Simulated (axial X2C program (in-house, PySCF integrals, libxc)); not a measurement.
**AtAg⁺: relativistic diatomic calculation**

AtAg⁺. The reference is closed-shell AtAg²⁺; the roots are the vertical energy changes on adding an electron to it, which gives states of AtAg⁺. The distance is the PBE0 minimum at charge 1. Computed at this level: EOM-EA-CCSD, two-component X2C with atomic mean-field Coulomb and Gaunt terms, At dyall-acv3z, Ag dyall-acv3z (cores contracted) (axial X2C program (in-house, PySCF integrals, libxc)).

## The input
```
{"zs": [85, 47], "q": 1, "bas": ["dyall-acv3z", "dyall-acv3z"], "r0": 2.75, "eom": "ea", "thr": -1.0, "nmax": 92, "grid": [1, 0.96, 1.045, 0.92, 1.09, 1.15]}
```

The line is the task of a batch: nuclear charges, charge, bases, a first guess of the distance and further settings. This report covers the levels named above. The log is that of the reference distance 2.773 Å.

Hardware: 1 thread of Arm Neoverse N1, 98 GiB of memory available, shared host.

The run was one of a batch that the task file lists, launched with:
```bash
python <driver script> task.json out
```

## Log
```
two-component X2C + atomic mean field  HF
basis functions 323  fitting functions 1607  grid points 5805
iter        total energy     max residual
   1     -28188.270310340     1.03e+00
   2     -28188.320041303     6.95e-03
   3     -28188.321394713     2.89e-03
   4     -28188.321682963     1.11e-03
   5     -28188.321769437     4.38e-04
   6     -28188.321791721     2.12e-04
   7     -28188.321798443     6.41e-05
   8     -28188.321799091     1.88e-05
   9     -28188.321799174     8.44e-06
  10     -28188.321799186     3.38e-06
  11     -28188.321799188     9.70e-07
converged
one-electron -39989.50913459  Coulomb 11627.24527544  exact exchange -562.63466315  xc functional 0.00000000  nuclear repulsion 762.37394794  atomic mean-field constant -25.79722483
correlated 16  virtual 364  natural virtual 88  E(MP2) -0.471600106  MP2 remainder -0.105563152
iter   CCSD correlation   residual
   1     -0.354961250   1.43e-01
   2     -0.363965685   8.73e-02
   3     -0.367678682   6.91e-02
   4     -0.369212564   5.38e-02
   5     -0.371307997   3.95e-02
   6     -0.372882737   2.43e-02
   7     -0.373406574   1.16e-02
   8     -0.373594911   3.88e-03
   9     -0.373594684   1.36e-03
  10     -0.373590361   5.37e-04
  11     -0.373587428   2.50e-04
  12     -0.373587488   1.22e-04
  13     -0.373587041   6.24e-05
  14     -0.373586897   3.72e-05
  15     -0.373586396   2.75e-05
  16     -0.373585782   2.23e-05
  17     -0.373585048   1.74e-05
  18     -0.373584380   1.14e-05
  19     -0.373584036   5.64e-06
  20     -0.373583975   2.44e-06
  21     -0.373583922   1.36e-06
  22     -0.373583910   7.55e-07
(T) -0.013464910400037288  T1 0.0208  D1 0.0534  max T2 0.448
EOM-EA-CCSD roots
2*Omega      energy/Eh   energy/eV  one-particle weight
    1      -0.53779793    -14.6342      0.952
    1      -0.40130716    -10.9201      0.947
    1      -0.35276148     -9.5991      0.003
    1      -0.32997639     -8.9791      0.004
    1      -0.29262749     -7.9628      0.955
    3      -0.47644119    -12.9646      0.000
    3      -0.33151428     -9.0210      0.002
    3      -0.31010172     -8.4383      0.012
    3      -0.28900659     -7.8643      0.878
    5      -0.32874044     -8.9455      0.000
    5      -0.24594811     -6.6926      0.002
    7      -0.23136281     -6.2957      0.000
```

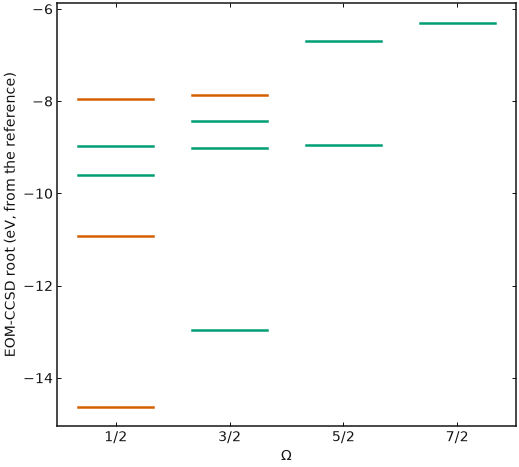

Figure 1. EOM-CCSD roots by Ω at 2.77 Å; roots whose one-particle weight is under 0.8 have the second colour. The lowest has Ω = 1/2 and lies at −14.634 eV, with one-particle weight 0.95. 8 of the 12 roots are less well described at this level.

## Results in brief

- outcome: converged
- HF energy of the reference AtAg²⁺: −28188.32180 hartree
- MP2 energy of the reference AtAg²⁺: −28188.79340 hartree
- CCSD energy of the reference AtAg²⁺ (with the MP2 share of the virtual spinors left out of the coupled-cluster step): −28188.80095 hartree
- CCSD(T) energy of the reference AtAg²⁺: −28188.81441 hartree
- T1 diagnostic (spinor form; for a closed shell √2 times the usual value): 0.021
- wall time: 47 s
- peak memory: 1.1 GiB
